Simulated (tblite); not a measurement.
# C3H12O2Si2: geometry relaxation

C3H12O2Si2, computed with GFN2-xTB geometry optimisation, gas phase (tblite 0.8.0).

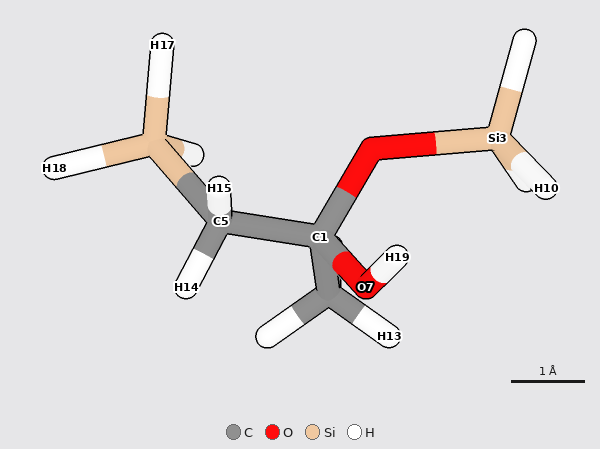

Figure 1. The starting structure (stick view, seen at a tilt; atoms are numbered from 1 in the order of the input). Bond lengths as drawn: C–C 1.44 to 1.46 Å, C–H 1.02 to 1.06 Å, C–O 1.42 Å, C–Si 1.83 Å, H–O 0.98 Å, H–Si 1.40 to 1.44 Å and O–Si 1.76 Å.

The input:
```
{"job": {"kind": "relax", "xc": "GFN2-xTB", "basis": "xTB"}, "charge": 0, "multiplicity": 1}
C      0.262935     0.502656     0.471511
O     -0.674822     0.933399     1.443696
Si    -1.654054     2.387310     1.341578
C     -0.419479     0.168850    -0.752924
C      1.113020    -0.570443     0.967996
Si     0.156031    -2.026525     1.526491
O      1.112699     1.609841     0.228374
H     -2.387683     2.559018     2.517933
H     -2.580172     2.262948     0.252733
H     -0.834367     3.516371     1.103802
H      0.138910    -0.554159    -1.249742
H     -1.353214    -0.234885    -0.523409
H     -0.509164     0.998179    -1.345489
H      1.741134    -0.873819     0.205201
H      1.693839    -0.226196     1.788752
H     -1.070496    -2.117286     0.776391
H     -0.148760    -1.904734     2.915848
H      0.908076    -3.214438     1.348716
H      1.362616     2.279130     0.898277
```

The first line tells a small driver script what to run in tblite; the rest is the geometry in Å.

Run on 1 CPU thread, shared host.

Launched with:
```bash
OMP_NUM_THREADS=1 python <driver script> task.json out
```

Log:
```
step      E/eV     max force
  0    -657.32933    4.340
  1    -658.02162    1.268
  2    -658.22994    0.810
  3    -658.28361    0.577
  4    -658.36713    0.471
  5    -658.39271    0.399
  6    -658.42108    0.365
  7    -658.43813    0.312
  8    -658.45578    0.382
  9    -658.47118    0.420
 10    -658.48537    0.282
 11    -658.49622    0.256
 12    -658.50485    0.220
 13    -658.51245    0.268
 14    -658.51937    0.193
 15    -658.52458    0.166
 16    -658.52832    0.125
 17    -658.53156    0.150
 18    -658.53461    0.125
 19    -658.53761    0.142
 20    -658.54065    0.143
 21    -658.54380    0.167
 22    -658.54701    0.192
 23    -658.55024    0.151
 24    -658.55303    0.116
 25    -658.55523    0.106
 26    -658.55679    0.081
 27    -658.55833    0.084
 28    -658.56016    0.100
 29    -658.56226    0.121
 30    -658.56388    0.085
 31    -658.56483    0.072
 32    -658.56553    0.071
 33    -658.56644    0.082
 34    -658.56769    0.111
 35    -658.56900    0.101
 36    -658.56997    0.072
 37    -658.57071    0.076
 38    -658.57151    0.076
 39    -658.57258    0.093
 40    -658.57388    0.092
 41    -658.57536    0.108
 42    -658.57705    0.112
 43    -658.57919    0.157
 44    -658.58131    0.142
 45    -658.58321    0.127
 46    -658.58515    0.137
 47    -658.58779    0.126
 48    -658.59118    0.195
 49    -658.59483    0.193
 50    -658.59742    0.124
 51    -658.59870    0.195
 52    -658.60098    0.104
 53    -658.60324    0.097
 54    -658.60648    0.128
 55    -658.60965    0.131
 56    -658.61319    0.129
 57    -658.61584    0.104
 58    -658.61688    0.160
 59    -658.61883    0.111
 60    -658.62010    0.095
 61    -658.62204    0.097
 62    -658.62301    0.088
 63    -658.62404    0.060
 64    -658.62476    0.077
 65    -658.62540    0.060
 66    -658.62597    0.056
 67    -658.62659    0.061
 68    -658.62718    0.048
 69    -658.62770    0.049
 70    -658.62816    0.050
 71    -658.62865    0.062
 72    -658.62917    0.076
 73    -658.62962    0.052
 74    -658.62996    0.041
 75    -658.63029    0.046
 76    -658.63065    0.051
 77    -658.63108    0.051
 78    -658.63155    0.054
 79    -658.63205    0.058
 80    -658.63255    0.058
 81    -658.63298    0.051
 82    -658.63334    0.044
 83    -658.63364    0.033
 84    -658.63392    0.031
 85    -658.63416    0.036
 86    -658.63435    0.029
 87    -658.63454    0.030
 88    -658.63473    0.031
 89    -658.63493    0.031
 90    -658.63515    0.042
 91    -658.63538    0.050
 92    -658.63563    0.046
 93    -658.63584    0.036
 94    -658.63598    0.031
 95    -658.63610    0.025
 96    -658.63624    0.029
 97    -658.63649    0.039
 98    -658.63684    0.050
 99    -658.63725    0.053
100    -658.63764    0.041
101    -658.63794    0.034
102    -658.63820    0.036
103    -658.63848    0.042
104    -658.63876    0.034
105    -658.63903    0.042
106    -658.63930    0.044
107    -658.63960    0.049
108    -658.63998    0.046
109    -658.64046    0.041
110    -658.64092    0.039
111    -658.64125    0.037
112    -658.64151    0.036
113    -658.64174    0.036
114    -658.64200    0.036
115    -658.64227    0.039
116    -658.64249    0.030
117    -658.64265    0.034
118    -658.64278    0.025
119    -658.64294    0.025
120    -658.64307    0.024
121    -658.64318    0.020
122    -658.64327    0.019
123    -658.64335    0.018
124    -658.64342    0.027
125    -658.64350    0.027
126    -658.64356    0.018
127    -658.64360    0.014
128    -658.64363    0.017
129    -658.64366    0.016
130    -658.64368    0.013
131    -658.64370    0.010
132    -658.64371    0.008
133    -658.64372    0.009
134    -658.64373    0.011
135    -658.64375    0.008
136    -658.64375    0.009
137    -658.64376    0.010
138    -658.64378    0.011
139    -658.64380    0.012
140    -658.64382    0.012
141    -658.64384    0.011
142    -658.64387    0.011
143    -658.64389    0.010
144    -658.64391    0.011
145    -658.64393    0.013
146    -658.64396    0.015
147    -658.64399    0.013
148    -658.64401    0.011
149    -658.64403    0.008
```

Trajectory as extended XYZ (Å, eV, eV/Å), 6 of the 26 frames kept, from step=0 to step=149:
```
19
Properties=species:S:1:pos:R:3:forces:R:3 step=0 energy=-657.32933
C     0.2629    0.5027    0.4715    0.2300   3.4050   2.6800
O    -0.6748    0.9334    1.4437   -1.3710   1.4600   0.4010
Si   -1.6541    2.3873    1.3416    1.6310  -2.6070  -0.8180
C    -0.4195    0.1689   -0.7529   -0.2880  -0.9990  -0.6260
C     1.1130   -0.5704    0.9680   -0.1680  -0.6600   1.4040
Si    0.1560   -2.0265    1.5265   -1.2090  -0.6080   0.4760
O     1.1127    1.6098    0.2284    0.8350   1.3200  -1.4070
H    -2.3877    2.5590    2.5179   -0.4740  -0.2080   1.3800
H    -2.5802    2.2629    0.2527   -0.3540  -0.1540  -0.5520
H    -0.8344    3.5164    1.1038    0.7270   0.8210  -0.1570
H     0.1389   -0.5542   -1.2497    0.9170  -1.2780  -1.1990
H    -1.3532   -0.2349   -0.5234   -1.5890  -0.5360   0.2660
H    -0.5092    0.9982   -1.3455   -0.3860   2.1070  -1.5040
H     1.7411   -0.8738    0.2052    1.5020  -0.3060  -1.5300
H     1.6938   -0.2262    1.7888    0.6950   0.4560   0.6770
H    -1.0705   -2.1173    0.7764   -0.4250  -0.1880  -0.2120
H    -0.1488   -1.9047    2.9158   -0.2240   0.0810   0.7720
H     0.9081   -3.2144    1.3487    0.6200  -0.8930  -0.2060
H     1.3626    2.2791    0.8983   -0.6710  -1.2150   0.1570
19
Properties=species:S:1:pos:R:3:forces:R:3 step=30 energy=-658.56388
C     0.2688    0.6092    0.4107   -0.0220  -0.0200   0.0280
O    -0.6806    0.9982    1.3684    0.0440   0.0400  -0.0180
Si   -1.6257    2.3219    1.3377    0.0330  -0.0490  -0.0090
C    -0.4348    0.2051   -0.8863    0.0210   0.0070  -0.0070
C     1.0910   -0.5203    1.0299   -0.0020   0.0260  -0.0070
Si    0.0646   -2.0087    1.6303    0.0250   0.0720  -0.0350
O     1.0928    1.7007    0.0834   -0.0630  -0.0460   0.0350
H    -2.2004    2.1997    2.6670   -0.0200  -0.0100   0.0480
H    -2.6250    2.2431    0.2695   -0.0090   0.0090  -0.0050
H    -0.8514    3.5517    1.1680    0.0060   0.0100   0.0040
H     0.1838   -0.4709   -1.4671    0.0440   0.0170  -0.0090
H    -1.3841   -0.2711   -0.6625    0.0450  -0.0240   0.0480
H    -0.6214    1.1078   -1.4616    0.0100   0.0050  -0.0230
H     1.8609   -0.8136    0.3154   -0.0470  -0.0220  -0.0340
H     1.6131   -0.1086    1.8988    0.0090   0.0400  -0.0290
H    -1.1498   -2.1994    0.8430   -0.0220  -0.0150  -0.0110
H    -0.2691   -1.8387    3.0431   -0.0230   0.0080   0.0030
H     0.9373   -3.1746    1.4585   -0.0160  -0.0510   0.0350
H     1.5871    1.9638    0.8695   -0.0120   0.0040  -0.0130
19
Properties=species:S:1:pos:R:3:forces:R:3 step=60 energy=-658.62010
C     0.3149    0.5874    0.3205   -0.0240  -0.0070  -0.0090
O    -0.6708    0.8859    1.2758    0.0090   0.0050   0.0440
Si   -1.6103    2.1979    1.4588   -0.0210  -0.0210  -0.0170
C    -0.3321    0.2110   -1.0080   -0.0310  -0.0080  -0.0390
C     1.1208   -0.5661    0.9064    0.0010  -0.0270  -0.0100
Si   -0.0554   -1.8132    1.7307    0.0020  -0.0310   0.0440
O     1.0985    1.7200    0.0723   -0.0230   0.0050  -0.0240
H    -2.1311    1.8935    2.7858   -0.0030   0.0170  -0.0120
H    -2.6532    2.2357    0.4302    0.0110   0.0360  -0.0070
H    -0.8593    3.4590    1.4365   -0.0020  -0.0840  -0.0170
H     0.4344   -0.1028   -1.7113   -0.0170   0.0570  -0.0040
H    -1.0387   -0.5979   -0.8541   -0.0060   0.0340  -0.0200
H    -0.8532    1.0797   -1.4022    0.0310  -0.0170  -0.0160
H     1.7315   -1.0249    0.1310    0.0120   0.0250  -0.0230
H     1.8056   -0.1659    1.6588   -0.0180  -0.0110  -0.0100
H    -1.1576   -2.1675    0.8332    0.0230  -0.0190   0.0220
H    -0.5853   -1.2963    2.9879    0.0370  -0.0160   0.0210
H     0.7612   -3.0115    1.9714   -0.0430   0.0090   0.0300
H     1.5369    1.9715    0.8921    0.0610   0.0530   0.0500
19
Properties=species:S:1:pos:R:3:forces:R:3 step=90 energy=-658.63515
C     0.2983    0.5746    0.3170    0.0180  -0.0110  -0.0070
O    -0.7113    0.8201    1.2662    0.0280   0.0290  -0.0100
Si   -1.6234    2.1564    1.4378   -0.0120  -0.0020   0.0060
C    -0.3219    0.2634   -1.0415   -0.0100   0.0030  -0.0120
C     1.1073   -0.6003    0.8564    0.0110  -0.0170   0.0190
Si   -0.0411   -1.7882    1.8010   -0.0120   0.0020   0.0000
O     1.0780    1.7246    0.1401   -0.0080   0.0090   0.0220
H    -2.2063    1.8646    2.7403    0.0000  -0.0160  -0.0110
H    -2.6212    2.2609    0.3702    0.0010   0.0020  -0.0050
H    -0.8154    3.3777    1.4554   -0.0030  -0.0090   0.0060
H     0.4637    0.0403   -1.7577   -0.0120  -0.0050   0.0100
H    -0.9965   -0.5813   -0.9499    0.0100  -0.0100  -0.0090
H    -0.8737    1.1338   -1.3839   -0.0040   0.0160  -0.0050
H     1.6421   -1.0886    0.0436   -0.0100   0.0010  -0.0020
H     1.8631   -0.2160    1.5447    0.0100   0.0010   0.0210
H    -1.1635   -2.1821    0.9505   -0.0260   0.0090   0.0020
H    -0.5034   -1.2164    3.0611    0.0180   0.0020   0.0000
H     0.7643   -2.9817    2.0909    0.0090  -0.0090   0.0000
H     1.5181    1.9335    0.9736   -0.0100   0.0030  -0.0250
19
Properties=species:S:1:pos:R:3:forces:R:3 step=120 energy=-658.64307
C     0.3166    0.5683    0.3016   -0.0090   0.0010   0.0110
O    -0.6984    0.7978    1.2522    0.0030   0.0130  -0.0200
Si   -1.6486    2.1081    1.4254    0.0040  -0.0130  -0.0060
C    -0.2997    0.2759   -1.0638    0.0050   0.0050   0.0180
C     1.1164   -0.6198    0.8288   -0.0030   0.0130   0.0030
Si   -0.0442   -1.7279    1.8553    0.0020   0.0050  -0.0040
O     1.0900    1.7254    0.1469   -0.0190  -0.0110  -0.0090
H    -2.3297    1.7163    2.6500   -0.0110  -0.0110   0.0050
H    -2.5545    2.2760    0.2854    0.0070   0.0010   0.0130
H    -0.8673    3.3354    1.5949    0.0180  -0.0090  -0.0090
H     0.4897    0.1017   -1.7887    0.0120  -0.0050   0.0070
H    -0.9402   -0.5971   -0.9943   -0.0090  -0.0010  -0.0050
H    -0.8824    1.1365   -1.3792   -0.0070  -0.0040  -0.0080
H     1.5895   -1.1491    0.0041    0.0000   0.0070   0.0030
H     1.9184   -0.2505    1.4712    0.0070   0.0000  -0.0020
H    -1.2809   -1.9968    1.1239    0.0030  -0.0010   0.0080
H    -0.3052   -1.1420    3.1672    0.0000   0.0000  -0.0100
H     0.6749   -2.9966    2.0465   -0.0090   0.0120  -0.0070
H     1.5126    1.9336    0.9884    0.0080  -0.0010   0.0110
19
Properties=species:S:1:pos:R:3:forces:R:3 step=149 energy=-658.64403
C     0.3094    0.5657    0.2945   -0.0070   0.0010   0.0000
O    -0.7152    0.7816    1.2379    0.0020   0.0050  -0.0030
Si   -1.6455    2.1019    1.4361    0.0050  -0.0010  -0.0020
C    -0.2943    0.2655   -1.0745   -0.0040  -0.0020   0.0000
C     1.1176   -0.6125    0.8285   -0.0060   0.0030   0.0000
Si   -0.0461   -1.7148    1.8578    0.0020  -0.0070  -0.0010
O     1.0690    1.7317    0.1437   -0.0020  -0.0010  -0.0010
H    -2.3404    1.6956    2.6487   -0.0020  -0.0040   0.0000
H    -2.5441    2.3072    0.2975    0.0040   0.0050  -0.0020
H    -0.8365    3.3074    1.6311   -0.0020   0.0000   0.0010
H     0.5031    0.0857   -1.7896    0.0020   0.0020   0.0020
H    -0.9366   -0.6064   -1.0076   -0.0020  -0.0060   0.0040
H    -0.8743    1.1235   -1.4024   -0.0010   0.0020   0.0010
H     1.5957   -1.1437    0.0084    0.0010  -0.0010   0.0010
H     1.9157   -0.2349    1.4710    0.0040  -0.0010   0.0000
H    -1.2892   -1.9816    1.1375    0.0040   0.0020   0.0000
H    -0.2944   -1.1259    3.1704   -0.0010  -0.0010  -0.0020
H     0.6660   -2.9880    2.0433   -0.0010   0.0050   0.0000
H     1.4971    1.9372    0.9834    0.0030  -0.0020   0.0030
```

Summary:

- outcome: converged
- total energy: −658.6440 eV
- wall time: 4.1 s
- peak memory: 0.18 GiB

Hardware used: one thread of Arm Neoverse V1. The machine was shared with other jobs.
